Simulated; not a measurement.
# NOP: what the fields show

```yaml
atoms:
  - { symbol: N, position_ang: [0.2986, -2.6330, -0.7961] }
  - { symbol: O, position_ang: [-0.9087, -1.6210, -0.3346] }
  - { symbol: P, position_ang: [0.6022, -1.0913, -0.6824] }
```

Geometry: PBE0-D3(BJ)/def2-SVP.

These are results of isolated molecule in a Gaussian basis; Kohn-Sham density functional theory, functional PBE0, not measurements.

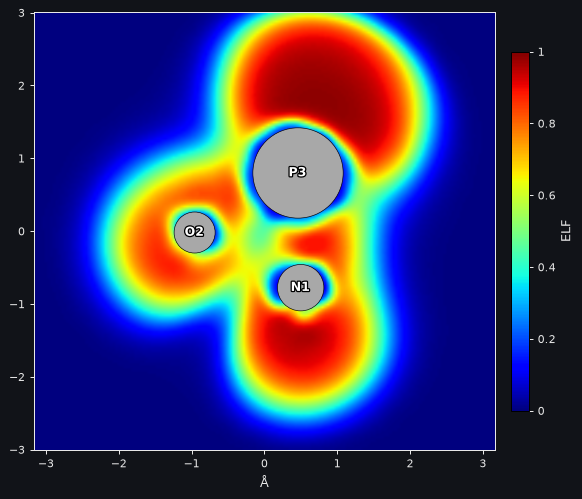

Figure 1. Electron localisation function on the molecular plane. Grey discs cover the atomic cores.

> Interpret the plot.

- Atoms in the plane: N, O and P.
- P–N (1.58 Å): the ELF peaks at about 0.85 between the atoms; a short, strongly polar bond.
- P–O (1.64 Å): the ELF peaks at about 0.80 in the valence shell of O, 0.6 Å from its nucleus, and is about 0.60 at the midpoint.
- The ELF also peaks beside N1, O2 and P3, away from the bonds: lone-pair regions.

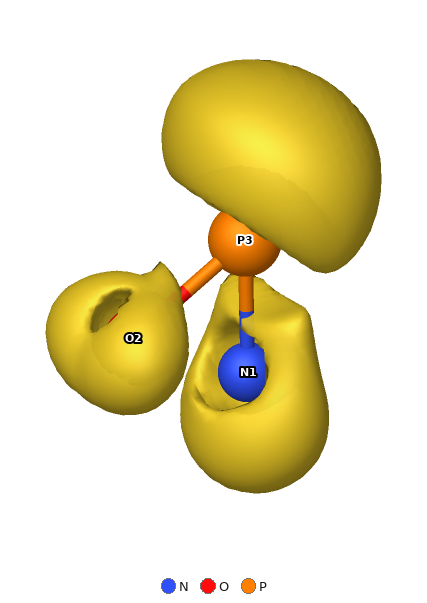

Figure 2. Isosurface of the ELF at 0.8 (yellow), seen at a tilt. Core shells and regions of very low density are left out.

> Where are the electrons localised?

The ELF exceeds this value in one lobe on N, pointing away from the bonds (lone pairs), one lobe on P, pointing away from the bonds (lone pairs) and one region wrapped around O (its lone pairs, merged into a ring or cap).

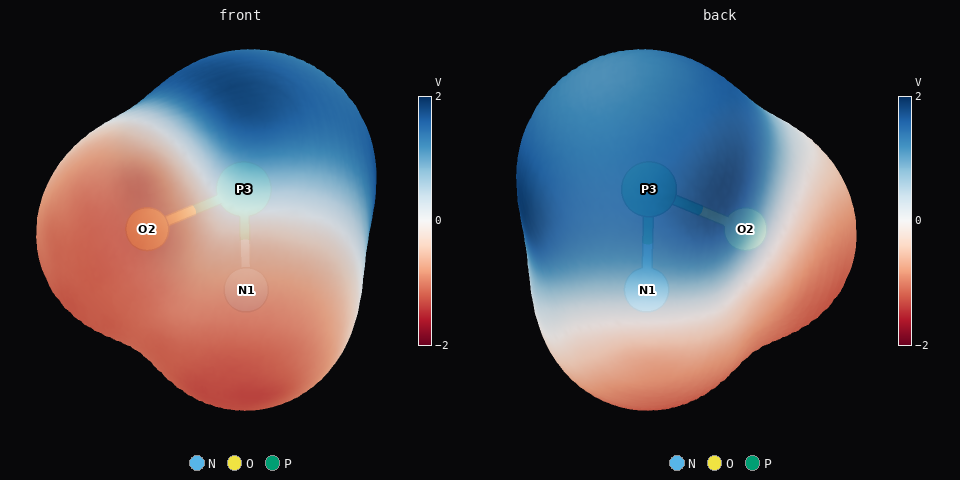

Figure 3. The molecular electrostatic potential painted on the density surface at 0.002 e/bohr³, seen from the front and from behind; red is negative and blue positive.

> Which sites attract a positive test charge, and which a negative one?

A positive charge is drawn to the negative regions and a negative charge to the positive ones. The most negative region (about −1.3 V, or −30 kcal/mol for a unit charge) lies over N1, the most positive (about +1.9 V, or +44 kcal/mol for a unit charge) over P3. N1 is a likely acceptor of a hydrogen bond.

> What dipole moment does the calculation give?

Its dipole moment is 3.23 D.

Timing: the run behind this (3 atoms in its input) took 2.2 s of wall time on one thread of Arm Neoverse V1. Command: `dft run input.yaml --threads 1 --pin off --max-ram 2610MiB --events-out events.jsonl --progress --plain --runs-dir runs`. The host was shared, and the program was a development build.
